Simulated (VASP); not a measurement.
## A slab model of 1T-GeClI monolayer

Aim: model 1T-GeClI monolayer by a slab and find how far its highest filled level lies below the vacuum.

Calculated with VASP 6.6.1; PBE; plane waves and PAW (I, Ge, Cl).

### 1. Set-up

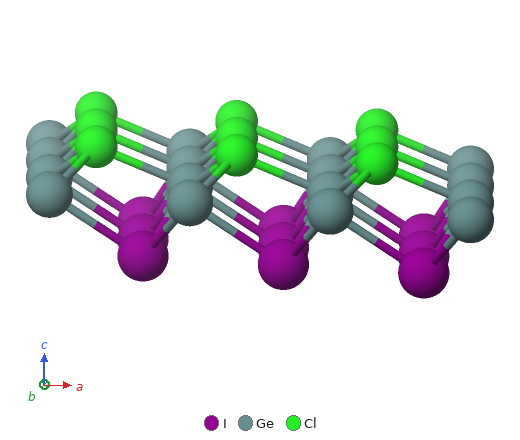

Start, viewed nearly edge on; iodine purple, germanium teal, chlorine green. 3×3×1 cells are drawn. Some periodic images of atoms are drawn too.

The cell holds 3 atoms: 1 I, 1 Ge and 1 Cl. Its edges and angles: a = 3.684 Å, b = 3.684 Å, c = 20.301 Å, α = 90.0°, β = 90.0°, γ = 120.0°. Vacuum lies along c.

### 2. Surface relaxation

The sheet's cell relaxes in its plane with the atoms, while the vacuum is kept.

The input, INCAR:

```
SYSTEM = GeICl
PREC = Normal
ENCUT = 400
EDIFF = 1E-05
NELM = 120
ISMEAR = -1
SIGMA = 0.05
LREAL = .FALSE.
ALGO = Fast
GGA = PE
NBANDS = 15
LORBIT = 11
LWAVE = .FALSE.
LCHARG = .FALSE.
KPAR = 2
IBRION = 2
NSW = 40
ISIF = 3
EDIFFG = -0.02
POTIM = 0.4
IDIPOL = 3
LDIPOL = .TRUE.
DIPOL = 0.5 0.5 0.504
LATTICE_CONSTRAINTS = .TRUE. .TRUE. .FALSE.
```

The input, POSCAR:

```
GeICl
1.0
    3.6842700000      0.0000000000      0.0000000000
   -1.8421350000      3.1906714144      0.0000000000
    0.0000000000      0.0000000000     20.3008001343
I Ge Cl
1 1 1
Direct
    0.6666666667      0.3333333333      0.4433322795
    0.0000000000      0.0000000000      0.5126090043
    0.3333333333      0.6666666667      0.5566677205
```

The input, KPOINTS:

```
Automatic mesh
0
Gamma
12 12 1
0 0 0
```

Potentials, in the order of the species: I, Ge and Cl (PBE family, release 64).

Started as:

```console
> mpirun -np 2 vasp_std
```

The program printed:

```text
[banner, memory and clock lines left out]
running    2 mpi-ranks, on    1 nodes
 distrk:  each k-point on    1 cores,    2 groups
 distr:  one band on    1 cores,    1 groups

 POSCAR found type information on POSCAR I GeCl
 POSCAR found :  3 types and       3 ions
 LDA part: xc-table for (Slater+PW92), standard interpolation
 POSCAR, INCAR and KPOINTS ok, starting setup
 FFT: planning ... GRIDC
 FFT: planning ... GRID_SOFT
 FFT: planning ... GRID
 WAVECAR not read
 entering main loop
       N       E                     dE             d eps       ncg     rms          rms(c)
DAV:   1     0.138437112929E+03    0.13844E+03   -0.51496E+03   570   0.701E+02
DAV:   2     0.102866237123E+02   -0.12815E+03   -0.12047E+03   940   0.148E+02
DAV:   3    -0.573579814089E+01   -0.16022E+02   -0.15890E+02   773   0.663E+01
DAV:   4    -0.611157503805E+01   -0.37578E+00   -0.37518E+00   753   0.125E+01
DAV:   5    -0.612135261247E+01   -0.97776E-02   -0.97770E-02   875   0.206E+00    0.144E+01
RMM:   6    -0.597572993936E+01    0.14562E+00   -0.20729E-01   570   0.218E+00    0.782E+00
RMM:   7    -0.595124977464E+01    0.24480E-01   -0.11684E-01   570   0.178E+00    0.166E+00
RMM:   8    -0.595054448931E+01    0.70529E-03   -0.11454E-02   574   0.695E-01    0.319E-01
RMM:   9    -0.594964214562E+01    0.90234E-03   -0.35535E-03   573   0.378E-01    0.614E-02
RMM:  10    -0.594966412540E+01   -0.21980E-04   -0.55026E-04   613   0.156E-01    0.478E-02
RMM:  11    -0.594970390474E+01   -0.39779E-04   -0.11447E-04   566   0.706E-02    0.187E-02
RMM:  12    -0.594976437705E+01   -0.60472E-04   -0.31770E-05   468   0.344E-02    0.109E-02
RMM:  13    -0.594987687561E+01   -0.11250E-03   -0.22914E-05   453   0.239E-02    0.744E-03
RMM:  14    -0.594992683656E+01   -0.49961E-04   -0.59243E-06   404   0.130E-02    0.328E-03
RMM:  15    -0.595000420536E+01   -0.77369E-04   -0.12929E-05   413   0.141E-02    0.201E-03
RMM:  16    -0.595002125748E+01   -0.17052E-04   -0.36268E-06   372   0.821E-03    0.134E-03
RMM:  17    -0.595002972430E+01   -0.84668E-05   -0.92817E-07   313   0.533E-03
   1 F= -.59500297E+01 E0= -.59500288E+01  d E =-.595003E+01
 curvature:   0.00 expect dE= 0.000E+00 dE for cont linesearch  0.000E+00
 trial: gam= 0.00000 g(F)=  0.246E+01 g(S)=  0.760E+01 ort = 0.000E+00 (trialstep = 0.100E+01)
 search vector abs. value=  0.101E+02
 bond charge predicted
       N       E                     dE             d eps       ncg     rms          rms(c)
DAV:   1    -0.195525790271E+02   -0.13603E+02   -0.36380E+02   570   0.949E+01    0.196E+01
RMM:   2    -0.115011155397E+02    0.80515E+01   -0.25611E+01   570   0.315E+01    0.126E+01
RMM:   3    -0.979670487046E+01    0.17044E+01   -0.60872E+00   570   0.147E+01    0.797E+00
RMM:   4    -0.930036167356E+01    0.49634E+00   -0.19399E+00   570   0.798E+00    0.323E+00
RMM:   5    -0.926543326118E+01    0.34928E-01   -0.52248E-01   570   0.430E+00    0.139E+00
RMM:   6    -0.927695715773E+01   -0.11524E-01   -0.10706E-01   585   0.211E+00    0.303E-01
RMM:   7    -0.927998670157E+01   -0.30295E-02   -0.29419E-02   602   0.107E+00    0.155E-01
RMM:   8    -0.928063373760E+01   -0.64704E-03   -0.61919E-03   633   0.465E-01    0.165E-01
RMM:   9    -0.928074409467E+01   -0.11036E-03   -0.11201E-03   635   0.163E-01    0.164E-01
RMM:  10    -0.928069806944E+01    0.46025E-04   -0.86226E-05   502   0.493E-02    0.211E-01
RMM:  11    -0.928204000639E+01   -0.13419E-02   -0.39507E-03   574   0.279E-01    0.578E-01
RMM:  12    -0.928140739453E+01    0.63261E-03   -0.39398E-04   570   0.108E-01    0.325E-01
RMM:  13    -0.928136587274E+01    0.41522E-04   -0.88281E-05   551   0.485E-02    0.283E-01
RMM:  14    -0.928129362302E+01    0.72250E-04   -0.20115E-04   566   0.662E-02    0.122E-01
RMM:  15    -0.928141450027E+01   -0.12088E-03   -0.35278E-04   573   0.873E-02    0.757E-02
RMM:  16    -0.928146284997E+01   -0.48350E-04   -0.28023E-05   459   0.315E-02    0.476E-02
RMM:  17    -0.928153263051E+01   -0.69781E-04   -0.62474E-05   515   0.322E-02    0.333E-02
RMM:  18    -0.928153603613E+01   -0.34056E-05   -0.62191E-06   393   0.121E-02
   2 F= -.92815360E+01 E0= -.92815360E+01  d E =-.333151E+01
[... from here on, the cycles between the ionic steps are left out ...]
   3 F= -.93277000E+01 E0= -.93277000E+01  d E =-.337767E+01
   4 F= -.93327220E+01 E0= -.93327220E+01  d E =-.338269E+01
   5 F= -.93317871E+01 E0= -.93317871E+01  d E =-.338176E+01
   6 F= -.93531737E+01 E0= -.93531737E+01  d E =-.213866E-01
   7 F= -.94087236E+01 E0= -.94087236E+01  d E =-.769365E-01
   8 F= -.94746550E+01 E0= -.94746550E+01  d E =-.142868E+00
   9 F= -.93650566E+01 E0= -.93650566E+01  d E =-.332695E-01
  10 F= -.94813023E+01 E0= -.94813023E+01  d E =-.149515E+00
  11 F= -.94883461E+01 E0= -.94883461E+01  d E =-.704372E-02
  12 F= -.94953228E+01 E0= -.94953228E+01  d E =-.140205E-01
  13 F= -.94953194E+01 E0= -.94953194E+01  d E =-.140170E-01
  14 F= -.94960697E+01 E0= -.94960697E+01  d E =-.750350E-03
 trial-energy change:   -0.000750  1 .order   -0.000777   -0.001739    0.000185
 step:   2.4869(harm=  2.4869)  dis= 0.00912  next Energy=    -9.496106 (dE=-0.786E-03)
 bond charge predicted
       N       E                     dE             d eps       ncg     rms          rms(c)
DAV:   1    -0.949612555229E+01   -0.51638E-04   -0.12858E-03   766   0.195E-01    0.321E-02
RMM:   2    -0.949610086700E+01    0.24685E-04   -0.64470E-05   566   0.481E-02    0.148E-02
RMM:   3    -0.949609904237E+01    0.18246E-05   -0.13527E-05   346   0.216E-02
  15 F= -.94960990E+01 E0= -.94960990E+01  d E =-.779657E-03
 curvature:  -1.36 expect dE=-0.237E-04 dE for cont linesearch -0.833E-05
 trial: gam= 0.00000 g(F)=  0.152E-04 g(S)=  0.226E-05 ort =-0.651E-04 (trialstep = 0.270E+01)
 search vector abs. value=  0.175E-04
 reached required accuracy - stopping structural energy minimisation
```

Wall time 2.4 min (2 MPI ranks of AMD EPYC 7R43, shared host); peak memory 0.38 GiB.

Lines that name or quote the potential files are left out of all logs, and their timing lines are given in words.

Parts of OUTCAR (step 2):

```text
ion  position               nearest neighbor table
   1  0.667  0.333  0.443-   2 2.55   2 2.55   2 2.55
   2  0.000  0.000  0.513-   3 2.31   3 2.31   3 2.31   1 2.55   1 2.55   1 2.55
   3  0.333  0.667  0.557-   2 2.31   2 2.31   2 2.31

  LATTYP: Found a hexagonal cell.
 ALAT       =     3.6842700000
 C/A-ratio  =     5.5101282301

 Subroutine GETGRP returns: Found  6 space group operations
 (whereof  6 operations were pure point group operations)

The static configuration has the point symmetry C_3v.

 Found     19 irreducible k-points:

   k-points           NKPTS =     19   k-points in BZ     NKDIM =     19   number of bands    NBANDS=     15

   dimension x,y,z NGX =    18 NGY =   18 NGZ =  100
   dimension x,y,z NGXF=    36 NGYF=   36 NGZF=  200

   ENCUT  =  400.0 eV  29.40 Ry    5.42 a.u.   6.01  6.01 33.11*2*pi/ulx,y,z

   NELECT =      18.0000    total number of electrons

 k-points in reciprocal lattice and weights: Automatic mesh
   0.00000000  0.00000000  0.00000000       0.007
   0.08333333 -0.00000000  0.00000000       0.042
   0.16666667 -0.00000000  0.00000000       0.042
   0.25000000 -0.00000000  0.00000000       0.042
   0.33333333 -0.00000000  0.00000000       0.042
   0.41666667 -0.00000000  0.00000000       0.042
   0.50000000 -0.00000000  0.00000000       0.021
   0.08333333  0.08333333  0.00000000       0.042
   0.16666667  0.08333333  0.00000000       0.083
[...]
0.33333333  0.25000000  0.00000000       0.083
   0.33333333  0.33333333  0.00000000       0.014

 dipolmoment           0.000000      0.000000      0.053359 electrons x Angstroem

 average (electrostatic) potential at core
       1 -98.8525       2 -40.2550       3 -98.5308

 E-fermi :  -2.8882

 k-point     1 :       0.0000    0.0000    0.0000
  band No.  band energies     occupation
    ...
      5      -6.0316      2.00000
      6      -5.4789      2.00000
      7      -4.5975      2.00000
      8      -4.3413      2.00000
      9      -4.3413      2.00000
     10      -1.4657      0.00000
     11      -0.5656      0.00000
     12      -0.5656      0.00000
     13       1.7065      0.00000
     14       2.3916      0.00000
    ...

 k-point     2 :       0.0833   -0.0000    0.0000
  band No.  band energies     occupation
    ...
      5      -6.0811      2.00000
      6      -5.4597      2.00000
      7      -4.8433      2.00000
      8      -4.3848      2.00000
      9      -4.2479      2.00000
     10      -1.2503      0.00000
     11      -0.5671      0.00000
     12      -0.4816      0.00000
     13       1.8014      0.00000
     14       2.4708      0.00000
    ...

 k-point     3 :       0.1667   -0.0000    0.0000
  band No.  band energies     occupation
    ...
      5      -6.2103      2.00000
      6      -5.5379      2.00000
      7      -5.2794      2.00000
      8      -4.4963      2.00000
      9      -4.0947      2.00000
     10      -1.1071      0.00000
     11      -0.2722      0.00000
     12      -0.2202      0.00000
     13       2.0351      0.00000
     14       2.6753      0.00000
    ...

  Total       -0.0093780     -0.0093780      0.0053703      0.0000000      0.0000000      0.0000000
  in kB       -0.0500259     -0.0500259      0.0286471      0.0000000      0.0000000      0.0000000
  external PRESSURE =      -0.0238015 kB  Pullay stress =       0.0000000 kB

  energy-cutoff  :      400.00
  volume of cell :      300.35
      direct lattice vectors                 reciprocal lattice vectors
     4.133243253 -0.000000000  0.000000000     0.241940757  0.139684561  0.000000000
    -2.066621626  3.579493657  0.000000000     0.000000000  0.279369122  0.000000000
     0.000000000  0.000000000 20.300800134     0.000000000  0.000000000  0.049259142

 POSITION                                       TOTAL-FORCE (eV/Angst)
 -----------------------------------------------------------------------------------
      2.06662      1.19316      8.56569        -0.000000      0.000000      0.004939
     -0.00000      0.00000     10.40490         0.000000     -0.000000     -0.015849
     -0.00000      2.38633     11.73658         0.000000     -0.000000      0.010910
 -----------------------------------------------------------------------------------
    total drift:                                0.000003      0.000003     -0.003351

  FREE ENERGIE OF THE ION-ELECTRON SYSTEM (eV)
  ---------------------------------------------------
  free  energy   TOTEN  =        -9.4960990424 eV

  energy  without entropy=       -9.4960990423  energy(sigma->0) =       -9.49609904

 reached required accuracy - stopping structural energy minimisation

 vacuum level on the upper side and lower side of the slab         2.820         2.165

 total charge
# of ion       s       p       d       tot
------------------------------------------
    1        1.516   2.747   0.016   4.279
    2        1.415   0.553   0.051   2.018
    3        1.608   3.467   0.000   5.075
--------------------------------------------------
tot          4.539   6.767   0.067  11.373

[... 3 further parts left out ...]
```

CONTCAR:

```
GeICl
   1.00000000000000
     4.1332432526599874   -0.0000000000000001    0.0000000000000000
    -2.0666216263299937    3.5794936568229976    0.0000000000000000
     0.0000000000000000    0.0000000000000000   20.3008001343000011
  I               Ge              Cl
     1     1     1
Direct
     0.6666666667000030    0.3333333332999970    0.4219387722250397
     0.0000000000000000    0.0000000000000000    0.5125364026517775
     0.3333333332999970    0.6666666667000030    0.5781338294231857
```

The gap is read on the k-mesh alone, so it is an upper bound where the band edges lie off the mesh. After so large a change of volume the plane waves of the start cell no longer fit, so the final stress carries a basis-set error. The data set Ge keeps the semicore shell frozen, which is cheaper and a little less accurate. The run keeps the 6 symmetry operations of its start, so it cannot find a distortion of lower symmetry.

Step by step:

```
step  energy less that of the first step (eV)  largest force (eV/Å)  pressure (GPa)  volume (Å³)
   1                                   0.0000                6.1696           10.61       238.64
   2                                  -3.3315                0.2339           -0.58       355.81
   3                                  -3.3777                0.6370            0.25       332.60
   4                                  -3.3827                0.5368            0.02       337.70
   5                                  -3.3818                0.5773            0.12       335.55
   6                                  -3.4031                0.5444            0.14       332.33
   7                                  -3.4587                0.4451            0.19       322.76
   8                                  -3.5246                0.3740            0.28       304.05
   9                                  -3.4150                0.7560            0.60       268.29
  10                                  -3.5313                0.3551            0.34       296.97
  11                                  -3.5383                0.1590           -0.28       305.10
  12                                  -3.5453                0.0861           -0.03       301.66
  13                                  -3.5453                0.0855           -0.03       301.75
  14                                  -3.5460                0.0244           -0.01       300.20
  15                                  -3.5461                0.0158            0.00       300.35
```

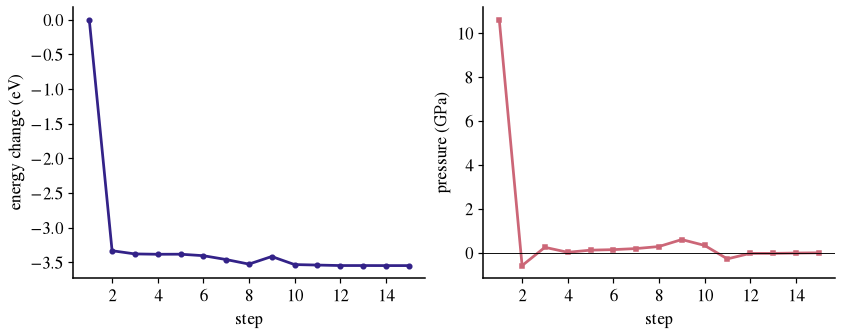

Energy and pressure along the relaxation.

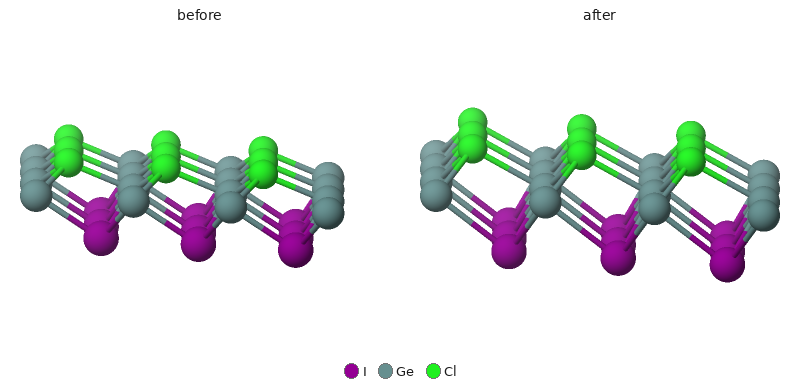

The structure before and after the relaxation, drawn at the same scale.

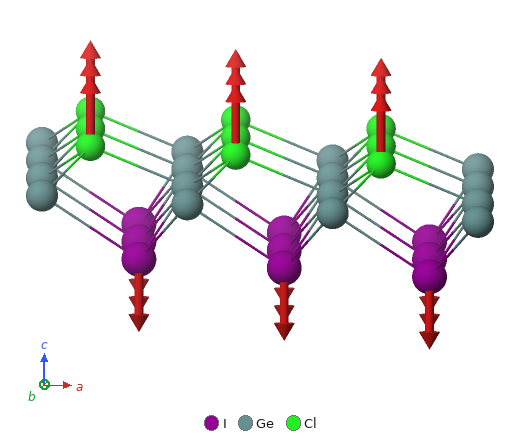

Displacements in the relaxation, exaggerated, measured against the changing cell; the longest in the cell stands for 0.44 Å. 3×3×1 cells are drawn. Some periodic images of atoms are drawn too.

```
cell as run  before  after   change
      a (Å)   3.684  4.133  +12.2 %
      b (Å)   3.684  4.133  +12.2 %
```

The atoms that moved most (Å, along periodic axes as changes of fractional coordinates times the final cell, across vacuum about the mean position):

```
atom     dx     dy      dz  length
 Cl3  0.000  0.000   0.436   0.436
  I1  0.000  0.000  -0.434   0.434
```

The relaxed structure:

```
I Ge Cl
1.0
     4.13324    0.00000    0.00000
    -2.06662    3.57949    0.00000
     0.00000    0.00000   20.30080
I Ge Cl
1 1 1
Direct
  0.66667 0.33333 0.42194
  0.00000 0.00000 0.51254
  0.33333 0.66667 0.57813
```

Numbers from this step:

| Quantity | Value |
| --- | --- |
| electronic cycles | 136 |
| electrons | 18 |
| free energy (TOTEN) | -9.496 eV |
| Fermi energy | -2.888 eV |
| metallic | no |
| dipole moment | 0, 0, 0.05336 e·Å |
| gap on the k-mesh | 2.565 eV |
| least direct gap on the k-mesh | 2.876 eV |

The run ended after 15 ionic steps, 3.546 eV below its first step, once forces and stress met EDIFFG = -0.02.

VASP counts the dipole in electrons times Å, so a positive number points the physical dipole along −c.

(Part 1 of 3 ends here.)

[Lines on the potential files, build, host, timing and source positions are cut from VASP's logs without a mark.]

[Logs are printed without paths, hosts, clocks, repeated set-up lines and the standing remarks that a program may print on its own settings, such as how far it seeks lower states.]

[Hosts, paths, dates, database ids (printed as entryN), source tags and the programs' standing remarks are cut or masked in the printed files.]

[Runs that stopped without an error message from VASP are left out.]

[In band tables of VASP the shares of atoms and orbitals are scaled to a sum of 1 inside the atoms' spheres.]
